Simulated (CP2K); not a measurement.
**A workflow on WHO2F3 (SMILES [O]=[W]([OH])([F])([F])[F])**

Wanted: a structure relaxation (PM6), then a geometry optimisation (PM6), then a structure relaxation (PM6), then a geometry optimisation (PM6), then a geometry optimisation (PM6), then a geometry optimisation (PM6) of WHO2F3. 

The calculation is run with CP2K 2026.2.

6 further runs of the same task are left out: 6 set aside as unsound or not needed.

## 1. Starting point

The species is WHO2F3 (7 atoms), meant as a singlet with charge 0. SMILES: `[O]=[W]([OH])([F])([F])[F]`. One bond was lengthened or shortened from a relaxed shape. The run starts from this shape.

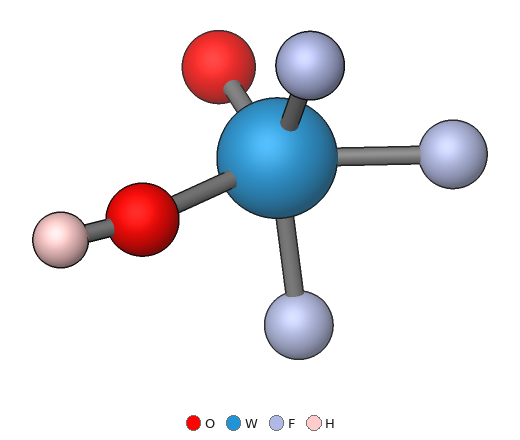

The structure, seen from a chosen angle (oxygen red, tungsten blue, fluorine light blue, hydrogen pink).

## 2. A geometry optimisation at PM6 (held atoms (6, 2), held value 1.6944 angstrom, restraint k 0.5 a.u.) (run 1)

The input, calc.inp:

```
&GLOBAL
  PROJECT_NAME calc
  RUN_TYPE GEO_OPT
  PRINT_LEVEL LOW
&END
&MOTION
  &GEO_OPT
    OPTIMIZER BFGS
    MAX_ITER 100
    MAX_FORCE 0.001
    RMS_FORCE 6.7E-04
  &END
  &CONSTRAINT
    &COLLECTIVE
      COLVAR 1
      INTERMOLECULAR T
      TARGET [angstrom] 1.6944
      &RESTRAINT
        K 0.5
      &END
    &END
  &END
  &PRINT
    &TRAJECTORY
      &EACH
        GEO_OPT 1
      &END
    &END
    &FORCES ON
      &EACH
        GEO_OPT 1
      &END
    &END
    &RESTART OFF
    &END
    &RESTART_HISTORY OFF
    &END
  &END
&END
&FORCE_EVAL
  METHOD QUICKSTEP
  &DFT
    &QS
      METHOD PM6
      EPS_DEFAULT 1.0E-10
      &SE
        &COULOMB
          CUTOFF [angstrom] 50
          RC_RANGE [angstrom] 0
        &END
        &EXCHANGE
          CUTOFF [angstrom] 50
          RC_RANGE [angstrom] 0
        &END
      &END
    &END
    &POISSON
      PERIODIC NONE
      POISSON_SOLVER ANALYTIC
    &END
    &SCF
      SCF_GUESS ATOMIC
      EPS_SCF 1.0E-07
      MAX_SCF 100
      ADDED_MOS 4
      &DIAGONALIZATION
        ALGORITHM STANDARD
      &END
      &MIXING
        METHOD DIRECT_P_MIXING
        ALPHA 0.4
      &END
      &SMEAR ON
        METHOD FERMI_DIRAC
        ELECTRONIC_TEMPERATURE [K] 300
      &END
    &END
    &PRINT
      &MOMENTS
        PERIODIC F
        REFERENCE COM
        MAX_MOMENT 1
      &END
      &MULLIKEN OFF
      &END
      &HIRSHFELD OFF
      &END
    &END
  &END
  &SUBSYS
    &CELL
      ABC 15.5 14.7 14.6
      PERIODIC NONE
    &END
    &COORD
      O     -1.523345    -0.503080     0.912385
      W     -0.311985     0.280730     0.056345
      O      1.279465    -0.552030     0.441215
      F     -0.171315    -0.481860    -1.659925
      F     -1.149665     1.643420    -0.892785
      F      0.263340     1.585010     0.972230
      H      1.997055    -1.102670     0.781135
    &END
    &TOPOLOGY
      &CENTER_COORDINATES
      &END
    &END
    &COLVAR
      &DISTANCE
        ATOMS 6 2
      &END
    &END
  &END
&END
```

The run is started by

```
$ OMP_NUM_THREADS=1 cp2k.psmp -i calc.inp > calc.out 2>&1
```

The log of the run (excerpt; [...] marks lines left out):

```text
CP2K| version string:                                       CP2K version 2026.2
[...]
 GLOBAL| Method name                                                        CP2K
[...]
 GLOBAL| Run type                                                        GEO_OPT
[...]
                             - Atoms:                                          7
[...]
                             - Spherical basis functions:                     30
[...]
 Number of electrons:                                                         40
[...]
     1 P_Mix/Diag. 0.40E+00    0.0     1.14614163       -73.9931388642 -7.40E+01
[...]
  *** SCF run converged in    20 steps ***
[...]
 ENERGY| Total FORCE_EVAL ( QS ) energy [hartree]            -80.220781233921954
[...]
 OPT| Step number                                                              0
[...]
 OPT| Total energy [hartree]                                      -80.2207812339
[...]
 OPT| Step number                                                             14
[...]
     9 DIIS/Diag.  0.69E-07    0.0     0.00000010       -80.2341935772 -1.19E-12
  *** SCF run converged in     9 steps ***
  Core-core repulsion energy [eV]:                           3407.68209712918451
  Core Hamiltonian energy [eV]:                             -3685.68333785265122
  Two-electron integral energy [eV]:                        -3810.56439825415873
  Electronic energy [eV]:                                   -5590.96553697973104
  Electronic entropic energy:                                  -0.00000000000000
  Fermi energy:                                                -0.03191816463506
  Total energy [eV]:                                        -2183.28343985054607
  Atomic reference energy [eV]:                              2177.75709802309893
  Heat of formation [kcal/mol]:                              -127.44048014435474
[...]
 ENERGY| Total FORCE_EVAL ( QS ) energy [hartree]            -80.232366062852549
[...]
```

It took 1.4 s on 1 thread of Intel Xeon 6975P-C (Granite Rapids), shared host; peak memory 0.19 GiB.

Step by step:

| step | energy from the first frame kept (eV) |
| --- | --- |
| 1 | 0.0000 |
| 2 | -0.1092 |
| 3 | -0.1236 |
| 4 | -0.1360 |
| 5 | -0.1399 |
| 6 | -0.1432 |
| 7 | -0.1457 |
| 8 | -0.1483 |
| 9 | -0.1503 |
| 10 | -0.1513 |
| 11 | -0.1515 |
| 12 | -0.1517 |
| 13 | -0.1518 |
| 14 | -0.1518 |
| 15 | -0.1519 |
| 16 | -0.1519 |

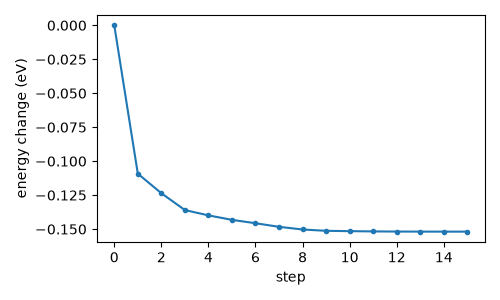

Energy along the run.

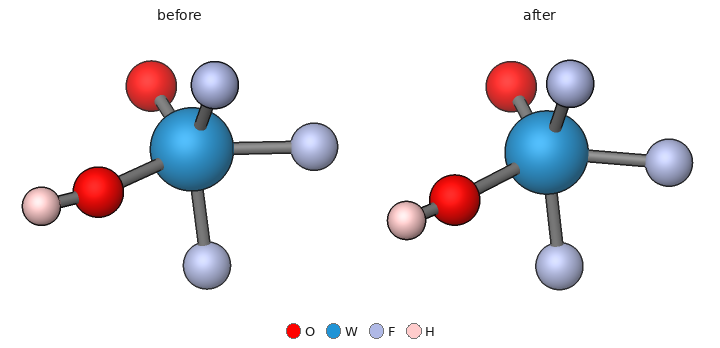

Before and after, at one scale.

After the run. Bond lengths: O1–W2 1.746 Å, W2–O3 1.882 Å, W2–F4 1.852 Å, W2–F5 1.859 Å, W2–F6 1.726 Å, O3–H7 0.906 Å. Some angles: O1–W2–O3 114.4°, O1–W2–F4 107.0°, O1–W2–F5 110.9°, O1–W2–F6 107.8°, O3–W2–F4 85.3°, O3–W2–F5 134.6°, O3–W2–F6 87.5°, F4–W2–F5 79.7°, F4–W2–F6 144.2°, F5–W2–F6 80.8°.

(Part 1 of 4 ends here.)
